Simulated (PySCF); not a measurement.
# CH5FSi (SMILES C[SiH2]F) at 5 levels

Wanted: a comparison of 5 runs (HF/6-311G**, BLYP/STO-3G, PBE/STO-3G, B3LYP/6-31G*, PBE0/def2-SVP) of CH5FSi. Input form: a Python script.

Program for the calculation: PySCF 2.14.0.

## Step 1: Starting point

CH5FSi: 8 atoms, total charge 0, spin state singlet. As SMILES, `C[SiH2]F`. The coordinates come from a PBE0-D4/def2-TZVP relaxation.

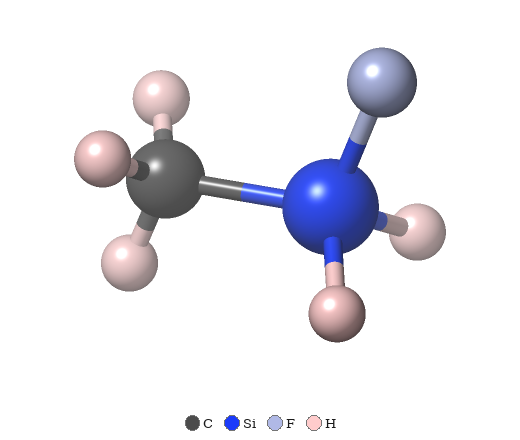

Viewed from a chosen angle; carbon dark grey, silicon blue, fluorine light blue, hydrogen pink.

## Step 2: Energy and forces at HF/6-311G(d,p) (run 1)

calc.py reads:

```python
# C[SiH2]F
import pyscf.grad
from pyscf import gto, scf

mol = gto.M(
    atom='''
C       -0.521400       0.700300      -0.437000
Si       0.448400      -0.642000       0.395200
F        1.946500      -0.649600      -0.178800
H       -0.562400       0.542500      -1.517100
H       -1.546700       0.713200      -0.056500
H       -0.077200       1.680300      -0.248400
H        0.538700      -0.420800       1.860700
H       -0.133700      -1.981200       0.126000
''',
    max_memory=1860,
    basis='6-311g**',
    charge=0,
    spin=0,
    verbose=4,
)

myscf = scf.RHF(mol)
myscf.conv_tol = 1e-10
myscf.kernel()
if not myscf.converged:
    myscf = myscf.newton().run(myscf.mo_coeff, myscf.mo_occ)

etot = myscf.e_tot
print('E(%s) = %.9f' % ('HF', etot))
grad = myscf.Gradients().kernel()
myscf.analyze()
```

Started as:

```
$ OMP_NUM_THREADS=1 python calc.py
```

The program printed:

```text
PySCF version 2.14.0

[... 77 lines left out ...]
Nuclear Repulsion Energy =             115.959115473800395
[... 13 lines left out ...]
MO #8   energy= -1.57451766653114  occ= 2
[... 11 lines left out ...]
MO #20  energy= 0.188423968332568  occ= 0
[... 11 lines left out ...]
MO #32  energy= 0.5508855433839    occ= 0
[... 11 lines left out ...]
MO #44  energy= 1.3050797509647    occ= 0
[... 11 lines left out ...]
MO #56  energy= 1.79837315050207   occ= 0
[... 11 lines left out ...]
MO #68  energy= 2.72579940287732   occ= 0
[... 11 lines left out ...]
MO #80  energy= 4.30105094142571   occ= 0
[... 11 lines left out ...]
MO #92  energy= 143.844806325586   occ= 0
[... 103 lines left out ...]
Dipole moment(X, Y, Z, Debye): -1.91814,  0.57825,  0.22406
```

It took 9 s on 1 thread of Intel Xeon at 2.70GHz, shared host; peak memory 0.19 GiB.

## Step 3: Energy and forces at BLYP/STO-3G (run 2)

input.py reads:

```python
import pyscf.grad
from pyscf import gto, dft

mol = gto.Mole()
mol.atom = '''
C     -0.985303     1.323375    -0.825810
Si     0.847353    -1.213204     0.746820
F      3.678352    -1.227566    -0.337883
H     -1.062782     1.025176    -2.866904
H     -2.922839     1.347753    -0.106770
H     -0.145887     3.175307    -0.469408
H      1.017995    -0.795197     3.516213
H     -0.252656    -3.743925     0.238105
'''
mol.verbose = 4
mol.max_memory = 1860
mol.unit = 'bohr'
mol.basis = 'sto-3g'
mol.build()

calc0 = dft.RKS(mol, xc='blyp')
calc0.grids.level = 5
calc0.conv_tol = 1e-10
calc0.kernel()
if not calc0.converged:
    calc0 = calc0.newton().run(calc0.mo_coeff, calc0.mo_occ)

e_tot = calc0.e_tot
print('E(%s) = %.9f' % ('BLYP', e_tot))
grad = calc0.Gradients().kernel()
calc0.analyze()
```

Started as:

```
$ OMP_NUM_THREADS=1 python input.py
```

The program printed:

```text
PySCF version 2.14.0

[... 92 lines left out ...]
Nuclear Repulsion Energy =             115.959116301196616
[... 3 lines left out ...]
DFT Exchange-Correlation Energy =      -38.799976831079221
[... 5 lines left out ...]
MO #4   energy= -4.88376338014307  occ= 2
[... 3 lines left out ...]
MO #8   energy= -0.934493723320158 occ= 2
[... 3 lines left out ...]
MO #12  energy= -0.312898621346242 occ= 2
[... 3 lines left out ...]
MO #16  energy= -0.107886435968964 occ= 2
[... 3 lines left out ...]
MO #20  energy= 0.311538549761648  occ= 0
[... 3 lines left out ...]
MO #24  energy= 0.446496692099738  occ= 0
[... 35 lines left out ...]
Dipole moment(X, Y, Z, Debye): -0.52487,  0.19202,  0.03119
```

It took 6.9 s on 1 thread of Intel Xeon at 2.70GHz, shared host; peak memory 0.32 GiB.

Runs 3 to 4 aren't shown in full; the table further down has their settings and results.

## Step 4: Energy and forces at PBE0/def2-SVP (run 5)

calc.py reads:

```python
from pyscf import gto, dft

mol = gto.M(
    atom='''
C       -0.521400       0.700300      -0.437000
Si       0.448400      -0.642000       0.395200
F        1.946500      -0.649600      -0.178800
H       -0.562400       0.542500      -1.517100
H       -1.546700       0.713200      -0.056500
H       -0.077200       1.680300      -0.248400
H        0.538700      -0.420800       1.860700
H       -0.133700      -1.981200       0.126000
''',
    verbose=4,
    spin=0,
    max_memory=1860,
    basis='def2-svp',
)

calc0 = dft.RKS(mol)
calc0.xc = 'pbe0'
calc0.grids.level = 5
calc0.conv_tol = 1e-10
calc0.kernel()
if not calc0.converged:
    calc0 = calc0.newton().run(calc0.mo_coeff, calc0.mo_occ)

e_tot = calc0.e_tot
print('Final energy', e_tot)
grad = calc0.nuc_grad_method().kernel()
dip = calc0.dip_moment()
pop, q = calc0.mulliken_pop()
```

Started as:

```
$ OMP_NUM_THREADS=1 python calc.py
```

The program printed:

```text
PySCF version 2.14.0

[... 73 lines left out ...]
converged SCF energy = -430.037772377197
Final energy -430.0377723771972
[... 12 lines left out ...]
Dipole moment(X, Y, Z, Debye): -1.62467,  0.64298,  0.05186
[... 80 lines left out ...]
charge of    7H =     -0.10733
```

It took 20 s on 1 thread of Intel Xeon at 2.70GHz, shared host; peak memory 0.7 GiB.

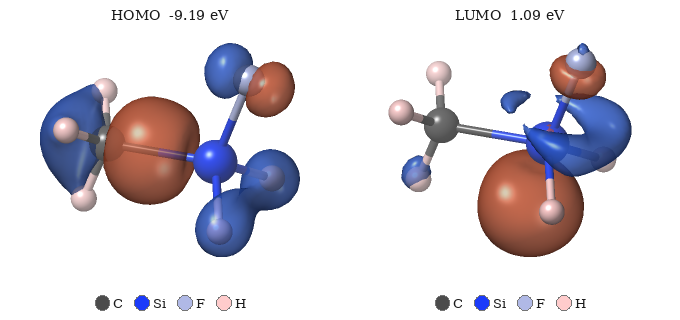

Frontier orbitals of this run, surfaces at ±0.2 Å^-3/2.

## Step 5: All runs side by side

```csv
run,level,integration grid,Cartesian functions,energy (Eh),dipole moment (D),HOMO energy (eV),LUMO energy (eV),wall time
1,HF/6-311G**,–,no,-429.262129,2.02,-12.68,3.64,9 s
2,BLYP/STO-3G,5,no,-425.080611,0.56,-2.90,6.88,6.9 s
3,PBE/STO-3G,5,no,-424.861028,0.62,-2.94,6.81,9 s
4,B3LYP/6-31G* (Cartesian functions),5,yes,-430.512894,1.70,-8.77,0.75,16 s
5,PBE0/def2-SVP,5,no,-430.037772,1.75,-9.19,1.09,20 s
```

## Step 6: Summary of results

| quantity | value |
| --- | --- |
| run 5: total energy | -430.03777 Eh |
| run 5: dipole moment | 1.75 D |
| run 5: HOMO energy | -9.19 eV |
| run 5: LUMO energy | 1.09 eV |
| run 5: HOMO–LUMO gap | 10.28 eV |
| run 5: largest force on an atom | 0.931 eV/Å |

What this shows: The dipole moment (its size) runs from 0.56 D (BLYP/STO-3G) to 2.02 D (HF/6-311G**). The two ends differ in method and basis. The HOMO–LUMO gap runs from 9.52 eV (B3LYP/6-31G*) to 16.31 eV (HF/6-311G**). Totals of different functionals can't be ranked against each other. In runs 2, 3 the basis is minimal, so the values are rough. All runs together took 61 s, the longest 20 s.
